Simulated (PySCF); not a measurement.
## Run report: C₃H₉Si (charge +1), saddle-point search

C₃H₉Si, charge +1, computed with B3LYP-D3(BJ)/def2-SVP saddle search from the GFN2-xTB point and Hessian, gas phase (PySCF 2.14.0).

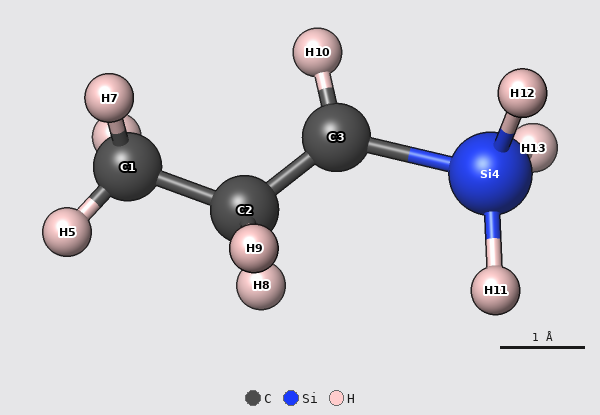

Fig. 1: The input geometry (ball-and-stick view, seen at a tilt; atoms are numbered from 1 in the order of the input).

### Input file
```
{"job": {"xc": "B3LYP", "basis": "def2-SVP", "kind": "refine"}, "charge": 1, "multiplicity": 1}
C      2.036382    -0.205643    -0.204720
C      0.632053     0.355783    -0.265612
C     -0.450559    -0.394354     0.257056
Si    -2.295407     0.118621     0.285282
H      2.746030     0.488731    -0.644917
H      2.103651    -1.147872    -0.744705
H      2.337611    -0.392505     0.823992
H      0.355897     0.651789    -1.297668
H      0.577265     1.366509     0.186548
H     -0.205833    -1.364059     0.687461
H     -2.378651     1.435086    -0.336229
H     -2.565744     0.071462     1.722187
H     -2.892696    -0.983550    -0.468677
```

The first line tells a small driver script what to run in PySCF; the rest is the geometry in Å.

Command:
```bash
OMP_NUM_THREADS=1 python <driver script> task.json out
```

### Log
```
step      E/eV     max force
  0    -11122.29183   0.9746
  1    -11122.35770   0.2437
  2    -11122.35917   0.0293
  3    -11122.35933   0.0158
  4    -11122.35927   0.0127
```

### Trajectory as extended XYZ (Å, eV, eV/Å), 5 frames, from step=0 to step=4
```
13
Properties=species:S:1:pos:R:3:forces:R:3 step=0 energy=-11122.29183
C     2.0364   -0.2056   -0.2047   -0.0930  -0.0870   0.0560
C     0.6321    0.3558   -0.2656    0.9350  -0.2750  -0.0070
C    -0.4506   -0.3944    0.2571   -0.5800   0.3400  -0.0770
Si   -2.2954    0.1186    0.2853    0.3940   0.0120  -0.0640
H     2.7460    0.4887   -0.6449    0.2820   0.2720  -0.1730
H     2.1037   -1.1479   -0.7447    0.0390  -0.3520  -0.2620
H     2.3376   -0.3925    0.8240    0.1400  -0.0250   0.4170
H     0.3559    0.6518   -1.2977   -0.3560   0.2120  -0.3480
H     0.5773    1.3665    0.1865   -0.2850   0.4420   0.1280
H    -0.2058   -1.3641    0.6875    0.0980  -0.5420   0.2460
H    -2.3787    1.4351   -0.3362   -0.1030   0.3680  -0.1620
H    -2.5657    0.0715    1.7222   -0.1860  -0.0200   0.4600
H    -2.8927   -0.9835   -0.4687   -0.2870  -0.3440  -0.2140
13
Properties=species:S:1:pos:R:3:forces:R:3 step=1 energy=-11122.35770
C     2.0755   -0.2120   -0.2073    0.1000  -0.0180  -0.0060
C     0.6660    0.3425   -0.2644   -0.2120   0.1180  -0.0230
C    -0.4456   -0.3961    0.2574    0.0930  -0.0810   0.0250
Si   -2.2911    0.1250    0.2820   -0.1240   0.0010   0.0190
H     2.7842    0.4982   -0.6559   -0.0110  -0.0130   0.0080
H     2.1481   -1.1601   -0.7612    0.0020   0.0040   0.0020
H     2.3861   -0.3906    0.8331    0.0000   0.0010  -0.0050
H     0.3285    0.6585   -1.2948    0.0470  -0.0140   0.0820
H     0.5492    1.3724    0.1837    0.0280  -0.0790  -0.0510
H    -0.2196   -1.3870    0.7004   -0.0210   0.0600  -0.0260
H    -2.4111    1.4605   -0.3417    0.0170   0.0020  -0.0040
H    -2.6219    0.0718    1.7329    0.0410   0.0110  -0.0080
H    -2.9484   -0.9833   -0.4643    0.0400   0.0080  -0.0130
13
Properties=species:S:1:pos:R:3:forces:R:3 step=2 energy=-11122.35917
C     2.0759   -0.2120   -0.2093   -0.0070   0.0010   0.0010
C     0.6598    0.3389   -0.2619    0.0190  -0.0030  -0.0060
C    -0.4482   -0.3992    0.2643   -0.0150   0.0080  -0.0030
Si   -2.2982    0.1259    0.2836    0.0290   0.0040   0.0000
H     2.7788    0.5011   -0.6615   -0.0060  -0.0020   0.0020
H     2.1508   -1.1600   -0.7627   -0.0050   0.0000   0.0010
H     2.3920   -0.3879    0.8299   -0.0060   0.0000  -0.0010
H     0.3256    0.6548   -1.2896    0.0000   0.0010   0.0030
H     0.5487    1.3673    0.1822   -0.0030   0.0040   0.0010
H    -0.2239   -1.3867    0.7103    0.0020   0.0030   0.0000
H    -2.4076    1.4631   -0.3388    0.0050  -0.0020  -0.0010
H    -2.6199    0.0751    1.7351   -0.0070  -0.0090  -0.0030
H    -2.9338   -0.9804   -0.4816   -0.0080  -0.0060   0.0070
13
Properties=species:S:1:pos:R:3:forces:R:3 step=3 energy=-11122.35933
C     2.0744   -0.2132   -0.2098    0.0000  -0.0030  -0.0070
C     0.6605    0.3415   -0.2636   -0.0020  -0.0070  -0.0140
C    -0.4477   -0.3964    0.2626   -0.0020  -0.0030  -0.0020
Si   -2.2973    0.1246    0.2817    0.0070   0.0000   0.0020
H     2.7812    0.5012   -0.6533    0.0000   0.0000   0.0010
H     2.1479   -1.1568   -0.7711   -0.0010   0.0030   0.0020
H     2.3851   -0.3991    0.8291    0.0010   0.0000   0.0030
H     0.3285    0.6641   -1.2897    0.0030   0.0000   0.0090
H     0.5503    1.3674    0.1872   -0.0030   0.0050   0.0050
H    -0.2213   -1.3820    0.7120    0.0000   0.0040   0.0030
H    -2.4088    1.4578   -0.3487   -0.0010   0.0000   0.0000
H    -2.6163    0.0795    1.7341   -0.0020   0.0010   0.0000
H    -2.9365   -0.9887   -0.4705   -0.0010  -0.0010  -0.0010
13
Properties=species:S:1:pos:R:3:forces:R:3 step=4 energy=-11122.35927
C     2.0752   -0.2122   -0.2073   -0.0020   0.0030   0.0060
C     0.6607    0.3412   -0.2650    0.0080   0.0010   0.0040
C    -0.4487   -0.4001    0.2539   -0.0060   0.0060   0.0050
Si   -2.2978    0.1236    0.2805    0.0040  -0.0010  -0.0120
H     2.7827    0.5014   -0.6510   -0.0030   0.0000  -0.0010
H     2.1506   -1.1574   -0.7653   -0.0010  -0.0020  -0.0030
H     2.3839   -0.3948    0.8330   -0.0020  -0.0010  -0.0030
H     0.3333    0.6681   -1.2907   -0.0040   0.0020  -0.0030
H     0.5471    1.3654    0.1900    0.0010  -0.0060  -0.0020
H    -0.2230   -1.3876    0.6990    0.0000  -0.0010   0.0000
H    -2.4130    1.4559   -0.3513    0.0040  -0.0010   0.0000
H    -2.6023    0.0856    1.7364   -0.0020  -0.0020   0.0040
H    -2.9488   -0.9892   -0.4621    0.0030   0.0010   0.0050
```

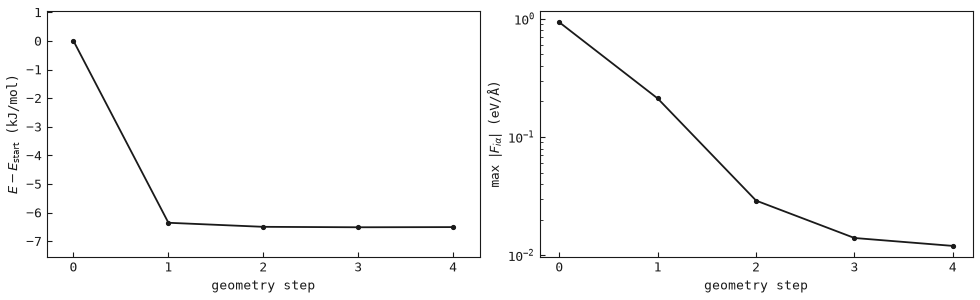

Fig. 2: Progress of the saddle-point search, step by step (steps are counted from 0).

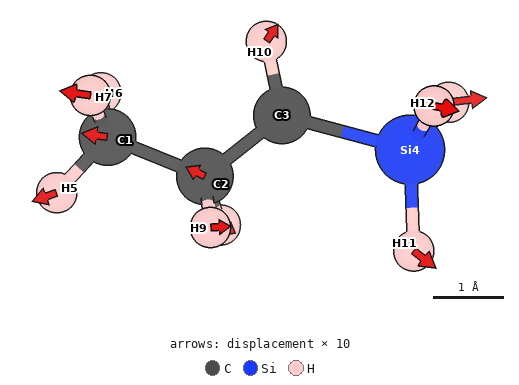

Fig. 3: The starting structure with the displacements as red arrows, magnified 10 times (ball-and-stick view, seen on its broad side). The two geometries are laid on each other by the best rigid fit. After 4 geometry steps the energy has fallen by 6.51 kJ/mol. The largest force component goes from 0.94 to 0.012 eV/Å. The atom that moves furthest after the best rigid fit is H13 (0.057 Å). Largest moves by element: H 0.057 Å, C 0.039 Å, Si 0.007 Å. Distances before and after: Si4–H12 1.463 → 1.488 Å, Si4–H11 1.458 → 1.479 Å, C3–H10 1.089 → 1.106 Å, C2–H8 1.109 → 1.125 Å. Among the angles that change: C3–C2–H9 107.1° → 104.3°, H8–C2–H9 97.1° → 94.3°, C1–C2–H8 111.6° → 114.3°. (Atoms are counted from 1 in the order of the input.)

### Summary

```tsv
quantity	value
outcome	converged
total energy	−408.739167 hartree
hardware	1 CPU thread, shared host
wall time	23 s
peak memory	0.53 GiB
```

Hardware: one thread of Arm Neoverse V1. The machine was shared with other jobs.
